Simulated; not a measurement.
**Sc4Mo: one candidate of a structure search**

Where does this trial cell of Sc4Mo go when cell and atoms are let free, and does the end survive a random kick?

Method: DFT PBE, scalar-relativistic, plane waves, PAW.

## 1. Starting point

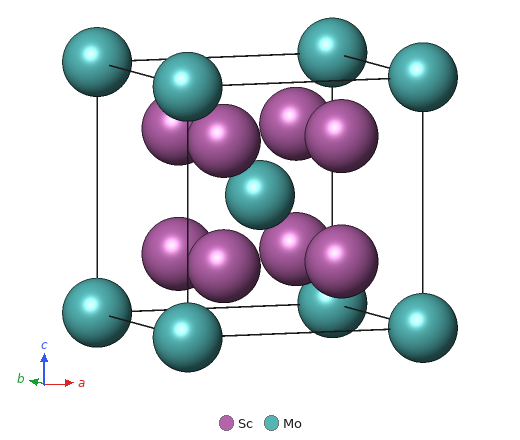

Start, viewed slightly off an axis; scandium pink, molybdenum teal. Atoms on the faces are drawn again on the opposite ones. The cell drawn here is the conventional one.

Structure file:

```xyz
5
Lattice="-2.9294 2.9294 2.9294 2.9294 -2.9294 2.9294 2.9294 2.9294 -2.9294" Properties=species:S:1:pos:R:3 pbc="T T T"
Sc    1.4647    1.4647    1.4647
Sc    1.4647    1.4647   -1.4647
Sc    1.4647   -1.4647    1.4647
Sc   -1.4647    1.4647    1.4647
Mo    0.0000    0.0000    0.0000
```

The cell is invented: random cell by space group and Wyckoff sites (Im-3m, No. 229). Its size is a rough estimate.

## 2. The guess as it stands, on a coarse mesh

input.yaml reads:

```yaml
crystal:
  lattice:
    - [-2.92943603, 2.92943603, 2.92943603]
    - [2.92943603, -2.92943603, 2.92943603]
    - [2.92943603, 2.92943603, -2.92943603]
  atoms:
    - { symbol: Sc, position: [0.5, 0.5, 0.5] }
    - { symbol: Sc, position: [0.0, 0.0, 0.5] }
    - { symbol: Sc, position: [0.0, 0.5, 0.0] }
    - { symbol: Sc, position: [0.5, 0.0, 0.0] }
    - { symbol: Mo, position: [0.0, 0.0, 0.0] }
basis:
  ecutwfc: 420
kpoints:
  mp_grid: { grid: [4, 4, 4] }
hamiltonian:
  xc: pbe
scf:
  occupations: { method: gaussian, width: 0.1 }
  lower_state_search: "off"
output:
  forces: true
  stress: true
  eigenvalues: true
```

Run with:

```
> dft run input.yaml --threads 1 --pin off --max-ram 2560MiB --backend cpu --events-out ev --progress --plain --runs-dir out
```

Log, shortened:

```text
[...]
SCF converged after 7 iterations
Free energy (F): -13494.919603 eV
[...]
E sigma→0 (E₀):  -13494.910837 eV
Entropy (-TS):   -0.017532 eV (-3.506 meV/atom)
Fermi energy:    12.415798 eV
[...]
--- Forces (eV/Å), atoms counted from 1 ---
  atom   1  Sc     0.00000000    -0.00000000     0.00000000
  atom   2  Sc     0.00000000    -0.00000000    -0.00000000
  atom   3  Sc     0.00000000    -0.00000000     0.00000000
  atom   4  Sc     0.00000000    -0.00000000     0.00000000
  atom   5  Mo    -0.00000000     0.00000000     0.00000000
[...]
--- Stress (GPa, compression-positive) ---
       20.425199      -0.000000       0.000000
        0.000000      20.425199      -0.000000
        0.000000      -0.000000      20.425199
  P = ⅓ Tr σ = 20.4252 GPa (204.252 kbar)
--- Band table (eV; the first three rows and the last of 8) ---
[...]
```

It took 1.6 s on 1 thread of Intel Xeon Platinum 8488C (Sapphire Rapids), shared host; peak memory 0.42 GiB.

Read-out: pressure 20.4 GPa, largest force 0.00 eV/Å, gap on this mesh none (metal). A guess like this is first relaxed loosely on the coarse mesh.

## 3. Coarse relaxation

Changes to input.yaml since step 2:

```diff
@@ -24 +24,6 @@
   eigenvalues: true
+relax:
+  adjacent_minimum: "off"
+  f_tol: 0.04
+  max_steps: 70
+  cell: { stress_tol: 0.4 }
```

Run with:

```
> dft run input.yaml --threads 1 --pin off --max-ram 2560MiB --backend cpu --events-out ev --progress --plain --runs-dir out
```

Log:

```text
Warning: RAYON_NUM_THREADS=1 ignored (pool sized by the plan → 1); use --threads N
Engine: dft, x86_64-unknown-linux-gnu
Pseudopotentials: kind: paw
Pseudopotential: Sc, paw, valence charge 11, recommended cutoff 420 eV (normal), Sc.paw
Pseudopotential: Mo, paw, valence charge 14, recommended cutoff 420 eV (normal), Mo.paw
Functional definition: PBE
  parameter kappa = 0.804
  parameter beta = 0.06672455060314922
  exchange = pbe_x(kappa = kappa, mu = beta*pi^2/3)
  correlation = pbe_c(beta = beta)
Crystal: 5 atoms, lattice volume = 100.557 Å³
Basis set: ecut = 420 eV, 1961 PW (Γ), exchange–correlation on 72×72×72 points (8 copies of the dense FFT grid, shifted against one another)
Bands: 35, of which v1, the nominal top of the filled ones, is band 29 counted from 1 (28 counted from 0)
Symmetry: 48 space group operations
Space group: Im-3m (ITA 229), of the structure as read, at distance tolerance 4.7e-5 Å
k-points: 8 of 64
Non-local potential: Sc, projectors of the file, l = 0: 3, l = 1: 2, l = 2: 3, l = 3: 1
Non-local potential: Mo, projectors of the file, l = 0: 3, l = 1: 2, l = 2: 2, l = 3: 1
PAW form: soft (Blöchl's): semilocal exchange-correlation on the pseudo side does not see the compensation charge
PAW one-centre angular grid: Sc, 590 points (default); XC on 64 Gauss nodes
PAW one-centre angular grid: Mo, 590 points (default); XC on 64 Gauss nodes
Initial density: superposition of atomic densities (neutral atoms: chi_scale 0, normalization atom), corrected by the library's trained network
Initial wavefunctions: pseudopotential atomic-orbital guess
Functional: x = pbe(κ = 0.804, μ = 0.2195149727645171), c = pbe(β = 0.06672455060314922)
SCF iter   1: F=—  HF=-13494.939376 eV  |F-HF|=—  |Δ(HF+E_count)|=         —  Δρ=1.04e-2  dr2=2.55e-1  ethr=1.77e-3  ⟨swp⟩=5.1  Hψ=949  notcnv=0
preconditioner: auto → Kerker (q_TF=auto, 2.489 Å⁻¹)  [metal: Δε(μ)=0.035 eV  Ē_g=2.734 eV  σ=0.100 eV  W_gap=0.20  n_scr=18 (ndim 8)  ℏωp=15.7 eV  f_vac=0.000  D(μ)=4.68/eV (n_scr^D=42)]
SCF iter   2: F=—  HF=-13494.920939 eV  |F-HF|=—  |Δ(HF+E_count)|=   1.84e-2  Δρ=4.00e-3  dr2=3.40e-2  ethr=4.40e-4  ⟨swp⟩=1.8  Hψ=363  notcnv=0
SCF iter   3: F=—  HF=-13494.919320 eV  |F-HF|=—  |Δ(HF+E_count)|=   1.62e-3  Δρ=1.03e-3  dr2=7.44e-4  ethr=5.87e-5  ⟨swp⟩=2.0  Hψ=320  notcnv=0
SCF iter   4: F=—  HF=-13494.919608 eV  |F-HF|=—  |Δ(HF+E_count)|=   2.89e-4  Δρ=1.41e-4  dr2=1.78e-5  ethr=1.28e-6  ⟨swp⟩=2.1  Hψ=366  notcnv=0
SCF iter   5: F=—  HF=-13494.919603 eV  |F-HF|=—  |Δ(HF+E_count)|=   5.72e-6  Δρ=2.91e-5  dr2=1.37e-6  ethr=3.06e-8  ⟨swp⟩=2.0  Hψ=353  notcnv=0
SCF iter   6: F=—  HF=-13494.919603 eV  |F-HF|=—  |Δ(HF+E_count)|=   2.47e-8  Δρ=7.78e-6  dr2=1.64e-7  ethr=2.37e-9  ⟨swp⟩=2.0  Hψ=308  notcnv=0
SCF iter   7: F=-13494.919603 eV  HF=-13494.919603 eV  |F-HF|=4.62e-9  |Δ(HF+E_count)|=   3.91e-8  Δρ=2.52e-6  dr2=9.69e-9  ethr=1.72e-10  ⟨swp⟩=7.5  Hψ=978  notcnv=0
SCF 1 converged in 7 iterations: F = -13494.919603 eV  dr2 = 9.69e-9
relax step   1: F+E_penalty+E_count = -13494.91960262 eV  Δ(F+E_penalty+E_count) = +0.000e0 eV  max|allowed force component| = 9.424e-29 eV/Å  Δτ_max = 0.0000 Å  P = +20.425 GPa  Ω = 100.557 Å³  (7 SCF iters, dr2 threshold 1.00e-7 eV, accepted)
Crystal: 5 atoms, lattice volume = 115.992 Å³
Basis set: ecut = 420 eV, 2243 PW (Γ), exchange–correlation on 72×72×72 points (8 copies of the dense FFT grid, shifted against one another)
Initial density: handed on by an earlier stage of this run
Initial wavefunctions: those handed on with the density
iter 1 solved again at ethr=8.88e-5 eV; its pass at ethr=3.10e-3 eV (dr2=5.15e-2 eV) is discarded
SCF iter   1: F=—  HF=-13496.190813 eV  |F-HF|=—  |Δ(HF+E_count)|=         —  Δρ=5.66e-3  dr2=5.11e-2  ethr=8.88e-5  ⟨swp⟩=1.2  Hψ=1359  notcnv=0
preconditioner: auto → Kerker (q_TF=auto, 2.431 Å⁻¹)  [metal: Δε(μ)=0.065 eV  Ē_g=2.411 eV  σ=0.100 eV  W_gap=0.33  n_scr=18 (ndim 8)  ℏωp=14.6 eV  f_vac=0.000  D(μ)=2.74/eV (n_scr^D=18)]
SCF iter   2: F=—  HF=-13496.186255 eV  |F-HF|=—  |Δ(HF+E_count)|=   4.56e-3  Δρ=3.30e-3  dr2=2.02e-2  ethr=8.81e-5  ⟨swp⟩=1.1  Hψ=283  notcnv=0
SCF iter   3: F=—  HF=-13496.181586 eV  |F-HF|=—  |Δ(HF+E_count)|=   4.67e-3  Δρ=6.92e-4  dr2=1.21e-3  ethr=3.48e-5  ⟨swp⟩=2.0  Hψ=351  notcnv=0
SCF iter   4: F=—  HF=-13496.181306 eV  |F-HF|=—  |Δ(HF+E_count)|=   2.80e-4  Δρ=1.67e-4  dr2=5.53e-5  ethr=2.08e-6  ⟨swp⟩=2.0  Hψ=351  notcnv=0
SCF iter   5: F=—  HF=-13496.181305 eV  |F-HF|=—  |Δ(HF+E_count)|=   1.37e-6  Δρ=4.87e-5  dr2=3.67e-6  ethr=9.54e-8  ⟨swp⟩=2.0  Hψ=329  notcnv=0
SCF iter   6: F=-13496.181305 eV  HF=-13496.181305 eV  |F-HF|=4.30e-8  |Δ(HF+E_count)|=   3.34e-7  Δρ=9.96e-6  dr2=1.14e-7  ethr=8.62e-10  ⟨swp⟩=5.9  Hψ=1054  notcnv=0
SCF 2 converged in 6 iterations: F = -13496.181305 eV  dr2 = 1.14e-7
relax step   2: F+E_penalty+E_count = -13496.18130489 eV  Δ(F+E_penalty+E_count) = -1.262e0 eV  max|allowed force component| = 1.085e-28 eV/Å  Δτ_max = 0.0000 Å  P = +6.911 GPa  Ω = 115.992 Å³  energy of the carried Pulay correction = -3.031e-3 eV  (6 SCF iters, dr2 threshold 5.00e-7 eV, accepted)
Crystal: 5 atoms, lattice volume = 125.846 Å³
Basis set: ecut = 420 eV, 2491 PW (Γ), exchange–correlation on 72×72×72 points (8 copies of the dense FFT grid, shifted against one another)
iter 1 solved again at ethr=3.05e-5 eV; its pass at ethr=3.10e-3 eV (dr2=1.77e-2 eV) is discarded
SCF iter   1: F=—  HF=-13496.423817 eV  |F-HF|=—  |Δ(HF+E_count)|=         —  Δρ=3.15e-3  dr2=1.76e-2  ethr=3.05e-5  ⟨swp⟩=1.2  Hψ=1335  notcnv=0
preconditioner: auto → Resta (q_TF=auto, 2.398 Å⁻¹)  ε∞=40.0  [insulator: Δε(μ)=0.107 eV  Ē_g=2.248 eV  σ=0.100 eV  W_gap=0.54  n_scr=18 (ndim 8)  ℏωp=14.0 eV  f_vac=0.000  D(μ)=3.64/eV (n_scr^D=18)  ε∞_Penn≈40.0]
SCF iter   2: F=—  HF=-13496.421862 eV  |F-HF|=—  |Δ(HF+E_count)|=   1.95e-3  Δρ=1.73e-3  dr2=6.14e-3  ethr=3.04e-5  ⟨swp⟩=1.1  Hψ=283  notcnv=0
SCF iter   3: F=—  HF=-13496.420476 eV  |F-HF|=—  |Δ(HF+E_count)|=   1.39e-3  Δρ=4.32e-4  dr2=4.63e-4  ethr=1.06e-5  ⟨swp⟩=2.0  Hψ=348  notcnv=0
SCF iter   4: F=—  HF=-13496.420378 eV  |F-HF|=—  |Δ(HF+E_count)|=   9.77e-5  Δρ=8.93e-5  dr2=1.65e-5  ethr=7.99e-7  ⟨swp⟩=2.0  Hψ=351  notcnv=0
SCF iter   5: F=—  HF=-13496.420377 eV  |F-HF|=—  |Δ(HF+E_count)|=   1.11e-6  Δρ=2.60e-5  dr2=1.21e-6  ethr=2.85e-8  ⟨swp⟩=2.0  Hψ=333  notcnv=0
SCF iter   6: F=-13496.420377 eV  HF=-13496.420377 eV  |F-HF|=2.94e-9  |Δ(HF+E_count)|=   1.22e-7  Δρ=5.68e-6  dr2=4.08e-8  ethr=8.62e-10  ⟨swp⟩=5.1  Hψ=1007  notcnv=0
SCF 3 converged in 6 iterations: F = -13496.420377 eV  dr2 = 4.08e-8
relax step   3: F+E_penalty+E_count = -13496.42037744 eV  Δ(F+E_penalty+E_count) = -2.391e-1 eV  max|allowed force component| = 1.830e-29 eV/Å  Δτ_max = 0.0000 Å  P = +1.229 GPa  Ω = 125.846 Å³  energy of the carried Pulay correction = -4.637e-3 eV  (6 SCF iters, dr2 threshold 5.00e-7 eV, accepted)
Crystal: 5 atoms, lattice volume = 128.871 Å³
iter 1 solved again at ethr=2.28e-6 eV; its pass at ethr=3.10e-3 eV (dr2=1.32e-3 eV) is discarded
SCF iter   1: F=—  HF=-13496.429952 eV  |F-HF|=—  |Δ(HF+E_count)|=         —  Δρ=9.34e-4  dr2=1.60e-3  ethr=2.28e-6  ⟨swp⟩=1.5  Hψ=1356  notcnv=0
preconditioner: auto → Kerker (q_TF=auto, 2.388 Å⁻¹)  [metal: Δε(μ)=0.083 eV  Ē_g=2.198 eV  σ=0.100 eV  W_gap=0.43  n_scr=18 (ndim 8)  ℏωp=13.9 eV  f_vac=0.000  D(μ)=4.03/eV (n_scr^D=18)]
SCF iter   2: F=—  HF=-13496.429776 eV  |F-HF|=—  |Δ(HF+E_count)|=   1.76e-4  Δρ=4.93e-4  dr2=5.06e-4  ethr=2.28e-6  ⟨swp⟩=1.9  Hψ=314  notcnv=0
SCF iter   3: F=—  HF=-13496.429662 eV  |F-HF|=—  |Δ(HF+E_count)|=   1.15e-4  Δρ=1.46e-4  dr2=5.48e-5  ethr=8.73e-7  ⟨swp⟩=2.0  Hψ=345  notcnv=0
SCF iter   4: F=—  HF=-13496.429681 eV  |F-HF|=—  |Δ(HF+E_count)|=   1.90e-5  Δρ=2.81e-5  dr2=1.88e-6  ethr=9.45e-8  ⟨swp⟩=2.0  Hψ=351  notcnv=0
iter 5 did not close the SCF: its close was put off for the readings that it lacked (scf_convergence_deferred on its scf_iter line)
SCF iter   5: F=-13496.429680 eV  HF=-13496.429680 eV  |F-HF|=5.51e-9  |Δ(HF+E_count)|=   1.75e-7  Δρ=9.13e-6  dr2=1.45e-7  ethr=3.24e-9  ⟨swp⟩=2.0  Hψ=338  notcnv=0
SCF iter   6: F=-13496.429680 eV  HF=-13496.429680 eV  |F-HF|=6.38e-10  |Δ(HF+E_count)|=   1.54e-8  Δρ=2.23e-6  dr2=6.71e-9  ethr=2.50e-10  ⟨swp⟩=2.2  Hψ=838  notcnv=0
SCF 4 converged in 6 iterations: F = -13496.429680 eV  dr2 = 6.71e-9
relax step   4: F+E_penalty+E_count = -13496.42968046 eV  Δ(F+E_penalty+E_count) = -9.303e-3 eV  max|allowed force component| = 9.424e-29 eV/Å  Δτ_max = 0.0000 Å  P = -0.172 GPa  Ω = 128.871 Å³  energy of the carried Pulay correction = -5.088e-3 eV  (6 SCF iters, dr2 threshold 5.00e-7 eV, accepted)
Basis set: ecut = 420 eV, 2491 PW (Γ), exchange–correlation on 80×80×80 points (8 copies of the dense FFT grid, shifted against one another)
Initial wavefunctions: pseudopotential atomic-orbital guess (no wavefunctions were taken with the density)
iter 1 solved again at ethr=7.02e-7 eV; its pass at ethr=3.10e-3 eV (dr2=4.07e-4 eV) is discarded
SCF iter   1: F=—  HF=-13496.434408 eV  |F-HF|=—  |Δ(HF+E_count)|=         —  Δρ=3.20e-4  dr2=1.16e-5  ethr=7.02e-7  ⟨swp⟩=3.5  Hψ=1748  notcnv=0
preconditioner: auto → Kerker (q_TF=auto, 2.388 Å⁻¹)  [metal: Δε(μ)=0.082 eV  Ē_g=2.195 eV  σ=0.100 eV  W_gap=0.43  n_scr=18 (ndim 8)  ℏωp=13.9 eV  f_vac=0.000  D(μ)=4.07/eV (n_scr^D=18)]
SCF iter   2: F=—  HF=-13496.434595 eV  |F-HF|=—  |Δ(HF+E_count)|=   1.86e-4  Δρ=1.66e-4  dr2=2.83e-6  ethr=2.00e-8  ⟨swp⟩=1.8  Hψ=337  notcnv=0
SCF iter   3: F=—  HF=-13496.434665 eV  |F-HF|=—  |Δ(HF+E_count)|=   7.07e-5  Δρ=1.10e-5  dr2=6.30e-8  ethr=4.88e-9  ⟨swp⟩=2.4  Hψ=410  notcnv=0
SCF iter   4: F=—  HF=-13496.434665 eV  |F-HF|=—  |Δ(HF+E_count)|=   1.12e-7  Δρ=1.75e-6  dr2=4.90e-9  ethr=1.09e-10  ⟨swp⟩=2.1  Hψ=316  notcnv=0
iter 5 did not close the SCF: its close was put off for the readings that it lacked (scf_convergence_deferred on its scf_iter line)
SCF iter   5: F=-13496.434665 eV  HF=-13496.434665 eV  |F-HF|=7.46e-11  |Δ(HF+E_count)|=   3.90e-9  Δρ=3.51e-7  dr2=1.62e-10  ethr=8.44e-12  ⟨swp⟩=2.2  Hψ=379  notcnv=0
SCF iter   6: F=-13496.434665 eV  HF=-13496.434665 eV  |F-HF|=5.46e-12  |Δ(HF+E_count)|=  3.09e-11  Δρ=9.87e-8  dr2=1.57e-11  ethr=1.00e-12  ⟨swp⟩=2.4  Hψ=792  notcnv=0
SCF 5 converged in 6 iterations: F = -13496.434665 eV  dr2 = 1.57e-11
relax step   5: F+E_penalty+E_count = -13496.43466540 eV  Δ(F+E_penalty+E_count) = -4.985e-3 eV  max|allowed force component| = 9.677e-29 eV/Å  Δτ_max = 0.0000 Å  P = -0.126 GPa  Ω = 128.871 Å³  stress off target by 1.26e-1 GPa  SCF on the basis re-selected at this cell (its energy is not comparable with the rows above)  (6 SCF iters)
basis re-selected at this cell: Δ(F+E_penalty+E_count) = -4.985e-3 eV, ΔP = +0.046 GPa vs the last step (what re-selecting the basis moved, of the pressure what is left beyond the Pulay correction that the steps carried, after the strain that the cell walked since its last selection, with what the two solves' SCF thresholds leave and, on support functions, any second-order correction that the steps lacked; it is no measure of the basis error at this ecutwfc). The dense FFT grid was sized anew with the basis: this SCF ran on 40×40×40 points, the steps before it on 36×36×36, so part of this shift can come from that change (see relax.cell in the input reference). This SCF's stress stands 1.26e-1 GPa from its target on what of the cell is left free (relax.cell.stress_tol is 4.00e-1 GPa) and its largest allowed force component is 9.68e-29 eV/Å (relax.f_tol is 4.00e-2 eV/Å): within both
SCF converged after 6 iterations
Free energy (F): -13496.434665 eV
Harris-Foulkes:  -13496.434665 eV  (|F-HF|=5.46e-12)
Internal energy: -13496.414342 eV  (E = F + TS)
E sigma→0 (E₀):  -13496.424504 eV
Entropy (-TS):   -0.020324 eV (-4.065 meV/atom)
Fermi energy:    9.153699 eV
--- Per-component energies (eV) ---
  E_band       = -885.243990
  E_kinetic    = 1485.703594
  E_local      = -5235.945653  (includes V_loc(G=0)·N_el)
  E_nonlocal   = 482.495998
  E_hartree    = 1868.370524
  E_xc         = -598.377054
  E_vxc        = -742.400832  (∫ρ·V_xc dr)
  E_paw        = -7025.578064  (= ΣΔE_a)
  E_vpaw       = -611.838204  (= ΣTr[D̂ρ^β])
  E_aug_tail   = 0.000096  (compensation charges beyond the density's cutoff)
  E_ewald      = -4473.083784
  E_smearing   = -0.020324  (= −TS)
  E_closure    = 0.000000  (closes the sum)
  Σ components = -13496.434665   (vs F -13496.434665, Δ=0.00e0)
--- Forces (eV/Å), atoms counted from 1 ---
  atom   1  Sc     0.00000000     0.00000000     0.00000000
  atom   2  Sc     0.00000000     0.00000000    -0.00000000
  atom   3  Sc     0.00000000    -0.00000000     0.00000000
  atom   4  Sc     0.00000000     0.00000000    -0.00000000
  atom   5  Mo    -0.00000000     0.00000000    -0.00000000
  max |Σ_I F_I| component: 3.42e-28 eV/Å
--- Stress (GPa, compression-positive) ---
       -0.126413      -0.000000      -0.000000
       -0.000000      -0.126413      -0.000000
        0.000000      -0.000000      -0.126413
  P = ⅓ Tr σ = -0.1264 GPa (-1.264 kbar)
--- Band table (eV; the first three rows and the last of 8) ---
  k-point 0: bands = ["-50.3873", "-40.3373", "-40.2845", "-40.2845", "-40.2845", "-24.6117", "-24.6117", "-24.6117", "-19.1258", "-19.1258", "-19.1258", "-19.0270", "-19.0270", "-19.0270", "-18.8445", "-18.8445", "-18.7870", "-18.7870", "-18.7870", "-18.6909", "4.3319", "6.9441", "6.9441", "7.2783", "7.2783", "7.2783", "7.9446", "8.7756", "8.7756", "10.4161", "10.4161", "10.4161", "11.6494", "11.6494", "11.6494"]
  k-point 1: bands = ["-50.3872", "-40.3300", "-40.2926", "-40.2848", "-40.2846", "-24.6114", "-24.6023", "-24.5935", "-19.1139", "-19.1115", "-19.0841", "-19.0293", "-19.0207", "-18.9983", "-18.8851", "-18.8644", "-18.8368", "-18.8099", "-18.7850", "-18.7203", "4.8752", "7.1505", "7.2913", "7.3065", "7.4353", "7.7532", "8.1962", "8.8841", "8.9197", "9.9569", "10.1597", "10.4261", "10.4668", "10.8412", "10.8474"]
  k-point 2: bands = ["-50.3871", "-40.3128", "-40.3107", "-40.2851", "-40.2847", "-24.6111", "-24.5929", "-24.5752", "-19.1060", "-19.0976", "-19.0141", "-19.0094", "-18.9870", "-18.9812", "-18.9305", "-18.9243", "-18.9001", "-18.8373", "-18.7798", "-18.7520", "5.9676", "6.5967", "7.3966", "7.6159", "7.9766", "8.6028", "8.6993", "8.7672", "9.0740", "9.3527", "9.4673", "9.8416", "10.0082", "10.1321", "10.1735"]
  k-point 7: bands = ["-50.3868", "-40.3125", "-40.3125", "-40.3125", "-40.2578", "-24.5746", "-24.5746", "-24.5746", "-19.1614", "-19.1614", "-19.0664", "-19.0664", "-19.0664", "-19.0253", "-18.8667", "-18.8667", "-18.8667", "-18.7563", "-18.7563", "-18.7563", "7.5651", "7.5651", "7.5651", "7.6806", "7.6806", "8.1399", "9.1979", "9.1979", "9.1979", "9.2926", "9.2926", "9.2926", "9.5484", "9.5484", "9.5484"]
--- Relaxed structure (4 steps of the walk, 4 accepted, 1 SCFs on fresh bases) ---
  F+E_penalty+E_count = -13496.43466540 eV   max|allowed force component| = 9.677e-29 eV/Å   (the final SCF, on the basis selected at the relaxed cell)
  cell:  # Å, volume = 128.8706 Å³
    - [-3.181983805472414, 3.181983805472414, 3.181983805472414]
    - [3.181983805472414, -3.181983805472414, 3.181983805472414]
    - [3.181983805472414, 3.181983805472414, -3.181983805472414]
  atoms:
    - { symbol: Sc, position: [0.49999999999999994, 0.49999999999999994, 0.49999999999999994] }
    - { symbol: Sc, position: [0.0, 0.0, 0.49999999999999994] }
    - { symbol: Sc, position: [0.0, 0.49999999999999994, 0.0] }
    - { symbol: Sc, position: [0.49999999999999994, 0.0, 0.0] }
    - { symbol: Mo, position: [-2.1038096612883623e-34, 1.542793751610829e-33, 1.5778572459655575e-33] }
```

Wall time 9.2 s (1 thread of Intel Xeon Platinum 8488C (Sapphire Rapids), shared host); peak memory 0.47 GiB.

Relaxation path:

```csv
step,E - E(step 1) (eV/cell),largest force component (eV/Å),pressure (GPa),volume (Å³)
1,0.0000,0.0000,20.43,100.56
2,-1.2617,0.0000,6.91,115.99
3,-1.5008,0.0000,1.23,125.85
4,-1.5101,0.0000,-0.17,128.87
5,-1.5151,0.0000,-0.13,128.87
```

Step 1 is the start. Step 5 repeats the geometry before it on a plane-wave basis chosen anew for that cell, so its energy need not be comparable with the rows above.

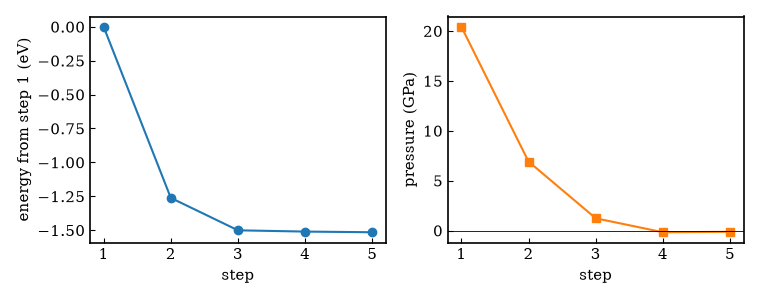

Energy and pressure along the relaxation.

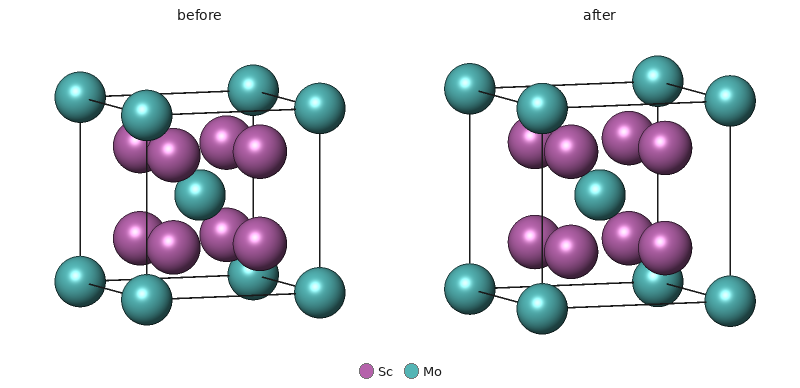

Before and after, at one scale.

Lengths and angles in the start's conventional setting:

|  | before | after | change |
| --- | --- | --- | --- |
| a (Å) | 5.859 | 6.364 | +8.6 % |
| b (Å) | 5.859 | 6.364 | +8.6 % |
| c (Å) | 5.859 | 6.364 | +8.6 % |
| volume (Å³/atom) | 20.11 | 25.77 | +28.2 % |
| shortest distance (Å) | 2.537 | 2.756 | +8.6 % |
| space group (0.01 Å) | Im-3m | Im-3m | same |

Forces and stress were held to the start's 48 operations: a distortion of lower symmetry was not tested.

[end of part 1 of 4]
